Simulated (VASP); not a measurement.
# InAs(110): relaxation, ionisation energy and affinity, part 2 of 3

Where do the bulk band edges lie against the vacuum outside InAs(110)?

VASP 6.6.1; PBEsol; plane waves and PAW (In, As).

So far. Step 2 (Relaxing the bulk crystal): The run ended after 3 ionic steps, 0.012 eV below its first step, once forces and stress met EDIFFG = -0.02. Step 3 (Band edges of the bulk): The run ends at a pressure of -0.17 GPa.

### Step 4. Surface relaxation

System of this step: InAs(110). The cell holds 18 atoms: 9 In and 9 As. Its edges and angles: a = 4.334 Å, b = 6.129 Å, c = 33.334 Å, α = 90.0°, β = 90.0°, γ = 90.0°. It derives from InAs. 9 layers, cut at this functional's lattice. Vacuum lies along c.

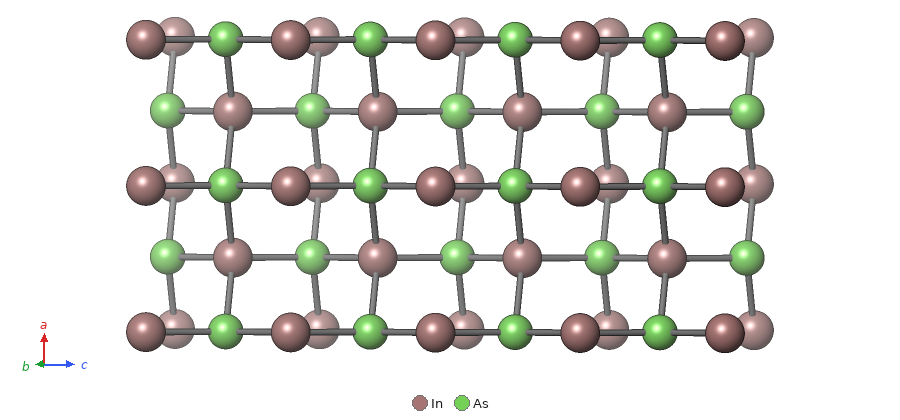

The cell of this step (indium brown, arsenic green). 2×1×1 cells are drawn. Some periodic images of atoms are drawn too.

All atoms relax at the fixed cell.

Input file INCAR:

```
SYSTEM = InAs
PREC = Normal
ENCUT = 320
EDIFF = 1E-05
NELM = 120
ISMEAR = 0
SIGMA = 0.03
LREAL = Auto
ALGO = Fast
GGA = PS
NBANDS = 54
LORBIT = 11
LWAVE = .FALSE.
LCHARG = .FALSE.
KPAR = 2
NCORE = 2
LASPH = .TRUE.
IBRION = 2
NSW = 60
ISIF = 2
EDIFFG = -0.03
POTIM = 0.4
MAXMIX = 40
IDIPOL = 3
LDIPOL = .TRUE.
DIPOL = 0.5 0.5 0.5
```

Input file POSCAR:

```
InAs
1.0
    4.3336055564      0.0000000000      0.0000000000
    0.0000000000      6.1286437518      0.0000000000
    0.0000000000      0.0000000000     33.3344222255
In As
9 9
Direct
    0.0000000000      0.0000000000      0.2399921600
    0.5000000000      0.5000000000      0.3049941200
    0.0000000000      0.0000000000      0.3699960800
    0.5000000000      0.5000000000      0.4349980400
    0.0000000000      0.0000000000      0.5000000000
    0.5000000000      0.5000000000      0.5650019600
    0.0000000000      0.0000000000      0.6300039200
    0.5000000000      0.5000000000      0.6950058800
    0.0000000000      0.0000000000      0.7600078400
    0.0000000000      0.7500000000      0.3049941200
    0.5000000000      0.2500000000      0.2399921600
    0.0000000000      0.7500000000      0.4349980400
    0.5000000000      0.2500000000      0.3699960800
    0.0000000000      0.7500000000      0.5650019600
    0.5000000000      0.2500000000      0.5000000000
    0.0000000000      0.7500000000      0.6950058800
    0.5000000000      0.2500000000      0.6300039200
    0.5000000000      0.2500000000      0.7600078400
```

Input file KPOINTS:

```
Automatic mesh
0
Gamma
6 4 1
0 0 0
```

Potentials, in the order of the species: In and As (PBE family, release 64).

The run is started by

```console
$ mpirun -np 4 vasp_std
```

The log of the run:

```text
[banner, memory and clock lines left out]
running    4 mpi-ranks, on    1 nodes
 distrk:  each k-point on    2 cores,    2 groups
 distr:  one band on    2 cores,    1 groups

 POSCAR found type information on POSCAR InAs
 POSCAR found :  2 types and      18 ions
 [... a notice as in an earlier step ...]

 LDA part: xc-table for (Slater+PW92), standard interpolation
 POSCAR, INCAR and KPOINTS ok, starting setup
 FFT: planning ... GRIDC
 FFT: planning ... GRID_SOFT
 FFT: planning ... GRID
 WAVECAR not read
 entering main loop
       N       E                     dE             d eps       ncg     rms          rms(c)
DAV:   1     0.300406292471E+03    0.30041E+03   -0.17456E+04  1320   0.667E+02
DAV:   2    -0.359386654418E+02   -0.33634E+03   -0.32493E+03  1728   0.140E+02
DAV:   3    -0.745122611836E+02   -0.38574E+02   -0.38133E+02  1578   0.500E+01
DAV:   4    -0.761200583442E+02   -0.16078E+01   -0.16028E+01  1696   0.117E+01
DAV:   5    -0.761749591323E+02   -0.54901E-01   -0.54880E-01  1630   0.208E+00    0.135E+01
RMM:   6    -0.733632398411E+02    0.28117E+01   -0.32944E+00  1296   0.360E+00    0.746E+00
RMM:   7    -0.729435244418E+02    0.41972E+00   -0.40478E+00  1296   0.379E+00    0.175E+00
RMM:   8    -0.728737858336E+02    0.69739E-01   -0.69115E-01  1296   0.213E+00    0.511E-01
RMM:   9    -0.728515211566E+02    0.22265E-01   -0.44783E-02  1329   0.691E-01    0.331E-01
RMM:  10    -0.728525062924E+02   -0.98514E-03   -0.14726E-02  1442   0.308E-01    0.254E-01
RMM:  11    -0.728541450354E+02   -0.16387E-02   -0.24765E-03  1302   0.135E-01    0.162E-01
RMM:  12    -0.728540860006E+02    0.59035E-04   -0.24896E-03  1296   0.110E-01    0.374E-02
RMM:  13    -0.728550905171E+02   -0.10045E-02   -0.13783E-03  1334   0.763E-02    0.801E-02
RMM:  14    -0.728551080031E+02   -0.17486E-04   -0.27385E-04  1298   0.395E-02    0.171E-02
RMM:  15    -0.728552766526E+02   -0.16865E-03   -0.14029E-04  1275   0.271E-02    0.769E-03
RMM:  16    -0.728553458129E+02   -0.69160E-04   -0.30424E-05   960   0.138E-02    0.115E-02
RMM:  17    -0.728554126523E+02   -0.66839E-04   -0.25534E-05   931   0.109E-02    0.469E-03
RMM:  18    -0.728554413055E+02   -0.28653E-04   -0.71541E-06   868   0.534E-03    0.277E-03
RMM:  19    -0.728554741316E+02   -0.32826E-04   -0.64258E-06   866   0.476E-03    0.257E-03
RMM:  20    -0.728554969927E+02   -0.22861E-04   -0.11080E-06   509   0.258E-03    0.133E-03
RMM:  21    -0.728555104371E+02   -0.13444E-04   -0.58592E-07   490   0.231E-03    0.668E-04
RMM:  22    -0.728555193367E+02   -0.88997E-05   -0.64873E-07   493   0.228E-03
   1 F= -.72855519E+02 E0= -.72855519E+02  d E =-.728555E+02
 curvature:   0.00 expect dE= 0.000E+00 dE for cont linesearch  0.000E+00
 trial: gam= 0.00000 g(F)=  0.289E+00 g(S)=  0.000E+00 ort = 0.000E+00 (trialstep = 0.100E+01)
 search vector abs. value=  0.289E+00
 bond charge predicted
       N       E                     dE             d eps       ncg     rms          rms(c)
DAV:   1    -0.731007965376E+02   -0.24529E+00   -0.26142E+00  1436   0.437E+00    0.561E-01
RMM:   2    -0.731101808917E+02   -0.93844E-02   -0.14432E-01  1300   0.988E-01    0.539E-01
RMM:   3    -0.731141504954E+02   -0.39696E-02   -0.22365E-02  1299   0.421E-01    0.143E-01
RMM:   4    -0.731145856201E+02   -0.43512E-03   -0.43031E-03  1328   0.187E-01    0.878E-02
RMM:   5    -0.731146043533E+02   -0.18733E-04   -0.13756E-03  1336   0.986E-02    0.279E-02
RMM:   6    -0.731146673722E+02   -0.63019E-04   -0.31653E-04  1347   0.490E-02    0.914E-03
RMM:   7    -0.731146807972E+02   -0.13425E-04   -0.61219E-05  1091   0.217E-02    0.659E-03
RMM:   8    -0.731146834511E+02   -0.26539E-05   -0.99472E-06   877   0.894E-03
   2 F= -.73114683E+02 E0= -.73114683E+02  d E =-.259164E+00
[... from here on, the cycles between the ionic steps are left out ...]
   3 F= -.73531834E+02 E0= -.73531834E+02  d E =-.676314E+00
   4 F= -.73559674E+02 E0= -.73559674E+02  d E =-.704155E+00
   5 F= -.73826435E+02 E0= -.73826435E+02  d E =-.266760E+00
   6 F= -.74036527E+02 E0= -.74036527E+02  d E =-.476853E+00
   7 F= -.74042034E+02 E0= -.74042034E+02  d E =-.482360E+00
   8 F= -.74100474E+02 E0= -.74100474E+02  d E =-.584397E-01
   9 F= -.74101190E+02 E0= -.74101190E+02  d E =-.591558E-01
  10 F= -.74116158E+02 E0= -.74116158E+02  d E =-.149683E-01
  11 F= -.74122102E+02 E0= -.74122102E+02  d E =-.209121E-01
  12 F= -.74132102E+02 E0= -.74132102E+02  d E =-.100000E-01
  13 F= -.74134897E+02 E0= -.74134897E+02  d E =-.127956E-01
  14 F= -.74140780E+02 E0= -.74140780E+02  d E =-.588278E-02
  15 F= -.74141139E+02 E0= -.74141139E+02  d E =-.624122E-02
  16 F= -.74144212E+02 E0= -.74144212E+02  d E =-.307348E-02
  17 F= -.74144563E+02 E0= -.74144563E+02  d E =-.342426E-02
  18 F= -.74144324E+02 E0= -.74144324E+02  d E =-.318508E-02
  19 F= -.74144639E+02 E0= -.74144639E+02  d E =-.350086E-02
  20 F= -.74146880E+02 E0= -.74146880E+02  d E =-.224024E-02
  21 F= -.74147037E+02 E0= -.74147037E+02  d E =-.239784E-02
  22 F= -.74147826E+02 E0= -.74147826E+02  d E =-.789173E-03
  23 F= -.74147880E+02 E0= -.74147880E+02  d E =-.843158E-03
  24 F= -.74148412E+02 E0= -.74148412E+02  d E =-.531361E-03
  25 F= -.74148739E+02 E0= -.74148739E+02  d E =-.858589E-03
  26 F= -.74149398E+02 E0= -.74149398E+02  d E =-.658770E-03
  27 F= -.74149482E+02 E0= -.74149482E+02  d E =-.743247E-03
 curvature:  -4.79 expect dE=-0.762E-03 dE for cont linesearch -0.291E-05
 ZBRENT: extrapolating
 opt :   2.2624  next Energy=   -74.149485 (dE=-0.746E-03)
 bond charge predicted
       N       E                     dE             d eps       ncg     rms          rms(c)
DAV:   1    -0.741494901369E+02   -0.15238E-04   -0.36085E-04  1626   0.560E-02    0.535E-03
RMM:   2    -0.741494924192E+02   -0.22823E-05   -0.25691E-05   822   0.143E-02
  28 F= -.74149492E+02 E0= -.74149492E+02  d E =-.753352E-03
 curvature:  -4.02 expect dE=-0.589E-03 dE for cont linesearch -0.383E-06
 trial: gam= 0.00416 g(F)=  0.146E-03 g(S)=  0.000E+00 ort = 0.156E-04 (trialstep = 0.168E+01)
 search vector abs. value=  0.147E-03
 reached required accuracy - stopping structural energy minimisation
```

The job ended after 6.4 min (4 MPI ranks of Intel Xeon Platinum 8488C (Sapphire Rapids), shared host; peak memory 1.1 GiB; 26 min of CPU time).

OUTCAR, selected parts (step 4):

```text
  LATTYP: Found a simple orthorhombic cell.
 ALAT       =     4.3336055564
 B/A-ratio  =     1.4142135624
 C/A-ratio  =     7.6920757535

 Subroutine GETGRP returns: Found  4 space group operations
 (whereof  4 operations were pure point group operations)

The static configuration has the point symmetry C_2v.

 Found     12 irreducible k-points:

   k-points           NKPTS =     12   k-points in BZ     NKDIM =     12   number of bands    NBANDS=     54

   dimension x,y,z NGX =    20 NGY =   28 NGZ =  150
   dimension x,y,z NGXF=    40 NGYF=   56 NGZF=  300

   ENCUT  =  320.0 eV  23.52 Ry    4.85 a.u.   6.32  8.94 48.62*2*pi/ulx,y,z

   NELECT =      72.0000    total number of electrons

 dipolmoment           0.000000      0.000000      0.000000 electrons x Angstroem

 E-fermi :  -0.2286

 k-point     1 :       0.0000    0.0000    0.0000
  band No.  band energies     occupation
    ...
     32      -0.6363      2.00000
     33      -0.6287      2.00000
     34      -0.5616      2.00000
     35      -0.4504      2.00000
     36      -0.3620      2.00000
     37      -0.0376      0.00000
     38       0.7164      0.00000
     39       1.1599      0.00000
     40       1.2288      0.00000
     41       1.3582      0.00000
    ...

 k-point     2 :       0.1667    0.0000    0.0000
  band No.  band energies     occupation
    ...
     32      -1.3637      2.00000
     33      -1.1272      2.00000
     34      -1.0823      2.00000
     35      -0.8693      2.00000
     36      -0.6707      2.00000
     37       1.0521      0.00000
     38       1.5108      0.00000
     39       1.5152      0.00000
     40       1.7827      0.00000
     41       1.9546      0.00000
    ...

  Total       -2.5223002     -1.4216250     -0.3542236      0.0000000      0.0000000      0.0000000
  in kB       -4.5645784     -2.5726988     -0.6410346      0.0000000      0.0000000      0.0000000
  external PRESSURE =      -2.5927706 kB  Pullay stress =       0.0000000 kB

  energy-cutoff  :      320.00
  volume of cell :      885.33
      direct lattice vectors                 reciprocal lattice vectors
     4.333605556  0.000000000  0.000000000     0.230754735  0.000000000  0.000000000
     0.000000000  6.128643752  0.000000000     0.000000000  0.163168238  0.000000000
     0.000000000  0.000000000 33.334422225     0.000000000  0.000000000  0.029999020

 POSITION                                       TOTAL-FORCE (eV/Angst)
 -----------------------------------------------------------------------------------
      0.00000      0.37667      8.51503         0.000000     -0.010018      0.006802
      2.16680      2.97200     10.05460         0.000000     -0.007782      0.026881
      0.00000      6.06828     12.38131         0.000000      0.000806     -0.007547
      2.16680      2.99065     14.47850        -0.000000      0.002118     -0.004859
      0.00000      6.07524     16.66721         0.000000     -0.013695     -0.000000
      2.16680      2.99065     18.85592        -0.000000      0.002118      0.004859
      4.33361      6.06828     20.95312         0.000000      0.000806      0.007547
      2.16680      2.97200     23.27982         0.000000     -0.007782     -0.026881
      0.00000      0.37667     24.81939         0.000000     -0.010018     -0.006802
      0.00000      4.50603     10.21220         0.000000      0.011120      0.001596
      2.16680      1.64957      7.74069        -0.000000      0.001804     -0.006067
      0.00000      4.51999     14.52144         0.000000      0.018321     -0.003731
      2.16680      1.48533     12.29348         0.000000     -0.010797     -0.012348
      0.00000      4.51999     18.81298         0.000000      0.018321      0.003731
      2.16680      1.47765     16.66721         0.000000      0.002552     -0.000000
      0.00000      4.50603     23.12222         0.000000      0.011120     -0.001596
      2.16680      1.48533     21.04095         0.000000     -0.010797      0.012348
      2.16680      1.64957     25.59373        -0.000000      0.001804      0.006067
 -----------------------------------------------------------------------------------
    total drift:                                0.000000     -0.016423     -0.000005

  FREE ENERGIE OF THE ION-ELECTRON SYSTEM (eV)
  ---------------------------------------------------
  free  energy   TOTEN  =       -74.1494924192 eV

  energy  without entropy=      -74.1494924192  energy(sigma->0) =      -74.14949242

 vacuum level on the upper side and lower side of the slab         4.283         4.283

 total charge
# of ion       s       p       d       tot
------------------------------------------
    1        1.272   1.164   0.147   2.584
    2        1.202   1.334   0.188   2.724
    3        1.205   1.339   0.188   2.732
    4        1.205   1.341   0.190   2.735
    5        1.205   1.349   0.191   2.745
    6        1.205   1.341   0.190   2.735
    7        1.205   1.339   0.188   2.732
    8        1.202   1.334   0.188   2.724
    9        1.272   1.164   0.147   2.584
   10        1.231   1.535   0.017   2.784
   11        1.275   1.442   0.017   2.733
   12        1.229   1.541   0.017   2.787
   13        1.231   1.530   0.017   2.777
   14        1.229   1.541   0.017   2.787
   15        1.229   1.537   0.017   2.783
   16        1.231   1.535   0.017   2.784
   17        1.231   1.530   0.017   2.777
   18        1.275   1.442   0.017   2.733
--------------------------------------------------
tot         22.132  25.337   1.770  49.239

[... 1 part as in an earlier step ...]

[... 7 further parts left out ...]
```

CONTCAR:

```
InAs
   1.00000000000000
     4.3336055564000002    0.0000000000000000    0.0000000000000000
     0.0000000000000000    6.1286437518000003    0.0000000000000000
     0.0000000000000000    0.0000000000000000   33.3344222254999991
  In              As
     9     9
Direct
     0.0000000000000000    0.0614611093125433    0.2554425162242292
     0.5000000000000000    0.4849356107251971    0.3016281564225680
     0.0000000000000000    0.9901498041108562    0.3714270173869382
     0.5000000000000000    0.4879795859581284    0.4343408311186274
     0.0000000000000000    0.9912865125699789    0.5000000000000000
     0.5000000000000000    0.4879795859581284    0.5656591688813727
     1.0000000000000000    0.9901498041108562    0.6285729826130618
     0.5000000000000000    0.4849356107251971    0.6983718435774321
     0.0000000000000000    0.0614611093125433    0.7445574837757706
     0.0000000000000000    0.7352415095771421    0.3063559091410299
     0.5000000000000000    0.2691578837291860    0.2322130785684369
     0.0000000000000000    0.7375192337564006    0.4356289994292131
     0.5000000000000000    0.2423590023823454    0.3687922178836832
     0.0000000000000000    0.7375192337564006    0.5643710005707868
     0.5000000000000000    0.2411060083264227    0.5000000000000000
     0.0000000000000000    0.7352415095771421    0.6936440908589698
     0.5000000000000000    0.2423590023823454    0.6312077821163166
     0.5000000000000000    0.2691578837291860    0.7677869214315630
```

The gap is read on the k-mesh alone, so it is an upper bound where the band edges lie off the mesh. The run keeps the 4 symmetry operations of its start, so it cannot find a distortion of lower symmetry.

Step by step (22 of 28):

```
step  energy less that of the first step (eV)  largest force (eV/Å)
   1                                   0.0000                1.3937
   2                                  -0.2592                1.2129
   4                                  -0.7042                0.9149
   5                                  -0.9709                0.7094
   6                                  -1.1810                0.5596
   7                                  -1.1865                0.4845
   9                                  -1.2457                0.1998
  10                                  -1.2606                0.1470
  11                                  -1.2666                0.1167
  13                                  -1.2794                0.1303
  14                                  -1.2853                0.0457
  15                                  -1.2856                0.0585
  16                                  -1.2887                0.0500
  18                                  -1.2888                0.0862
  19                                  -1.2891                0.0621
  20                                  -1.2914                0.0401
  22                                  -1.2923                0.0340
  23                                  -1.2924                0.0427
  24                                  -1.2929                0.0425
  25                                  -1.2932                0.0584
  27                                  -1.2940                0.0309
  28                                  -1.2940                0.0280
```

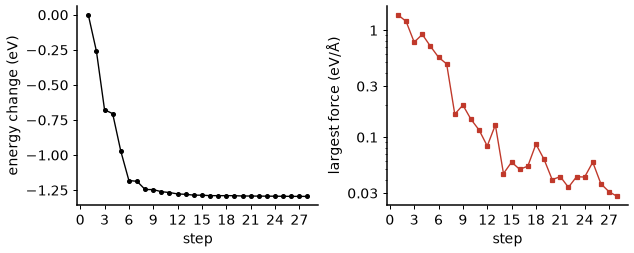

Energy and largest force along the relaxation.

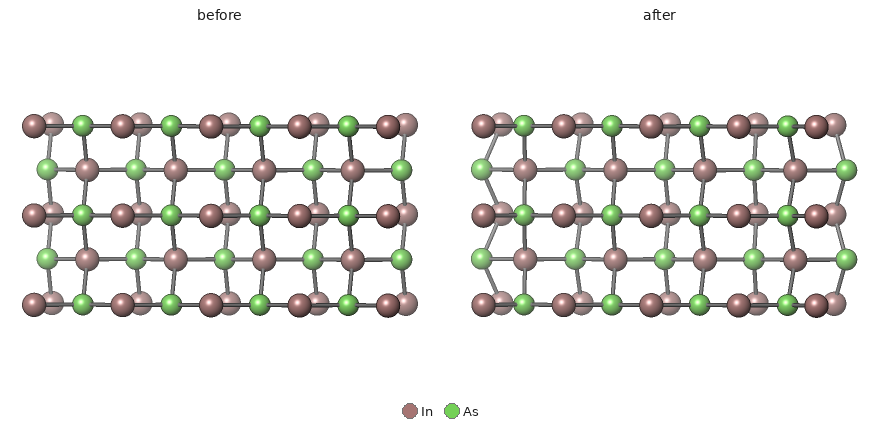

The structure before and after the relaxation, drawn at the same scale.

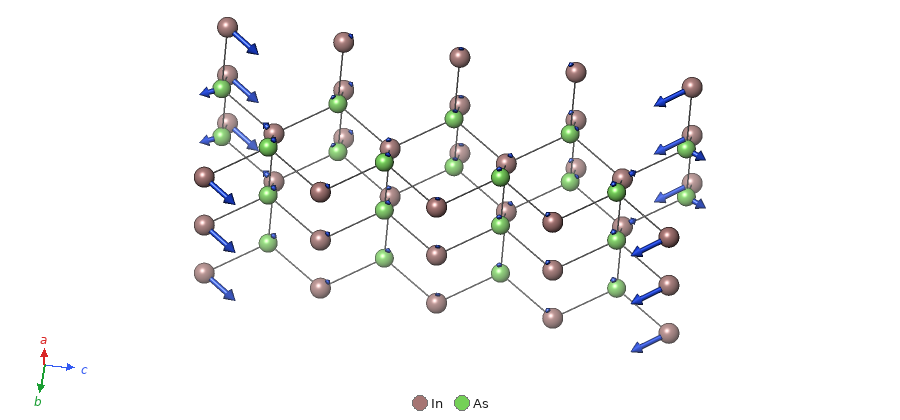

Displacements in the relaxation, exaggerated; the longest in the cell stands for 0.64 Å. 2×1×1 cells are drawn. Some periodic images of atoms are drawn too.

The atoms that moved most (Å):

```
atom     dx      dy      dz  length
 In1  0.000   0.377   0.515   0.638
 In9  0.000   0.377  -0.515   0.638
As18  0.000   0.117   0.259   0.285
As11  0.000   0.117  -0.259   0.285
 In8  0.000  -0.092   0.112   0.145
 In2  0.000  -0.092  -0.112   0.145
As10  0.000  -0.090   0.045   0.101
As16  0.000  -0.090  -0.045   0.101
```

The relaxed structure:

```cif
data_structure
_symmetry_space_group_name_H-M 'P 1'
_symmetry_Int_Tables_number 1
_cell_length_a 4.3336
_cell_length_b 6.1286
_cell_length_c 33.3344
_cell_angle_alpha 90.000
_cell_angle_beta 90.000
_cell_angle_gamma 90.000
_cell_volume 885.33
loop_
_atom_site_label
_atom_site_type_symbol
_atom_site_fract_x
_atom_site_fract_y
_atom_site_fract_z
_atom_site_occupancy
In1 In 0.00000 0.06146 0.25544 1
In2 In 0.50000 0.48494 0.30163 1
In3 In 0.00000 0.99015 0.37143 1
In4 In 0.50000 0.48798 0.43434 1
In5 In 0.00000 0.99129 0.50000 1
In6 In 0.50000 0.48798 0.56566 1
In7 In 0.00000 0.99015 0.62857 1
In8 In 0.50000 0.48494 0.69837 1
In9 In 0.00000 0.06146 0.74456 1
As10 As 0.00000 0.73524 0.30636 1
As11 As 0.50000 0.26916 0.23221 1
As12 As 0.00000 0.73752 0.43563 1
As13 As 0.50000 0.24236 0.36879 1
As14 As 0.00000 0.73752 0.56437 1
As15 As 0.50000 0.24111 0.50000 1
As16 As 0.00000 0.73524 0.69364 1
As17 As 0.50000 0.24236 0.63121 1
As18 As 0.50000 0.26916 0.76779 1
```

This step gave:

* electronic steps: 192
* electrons: 72
* free energy (TOTEN): -74.1495 eV
* Fermi energy: -0.2286 eV
* metallic: no
* dipole moment: 0, 0, 0 e·Å
* gap on the k-mesh: 0.3244 eV
* least direct gap on the k-mesh: 0.3244 eV

The run ended after 28 ionic steps, 1.294 eV below its first step, once the forces on the free atoms met EDIFFG = -0.03.

(Part 2 of 3 ends here.)

[Lines on the potential files, build, host, timing and source positions are cut from VASP's logs without a mark.]

[Logs are printed without paths, hosts, clocks, repeated set-up lines and the standing remarks that a program may print on its own settings, such as how far it seeks lower states.]

[Hosts, paths, dates, database ids (printed as entryN), source tags and the programs' standing remarks are cut or masked in the printed files.]

[Runs that stopped without an error message from VASP are left out.]

[In band tables of VASP the shares of atoms and orbitals are scaled to a sum of 1 inside the atoms' spheres.]
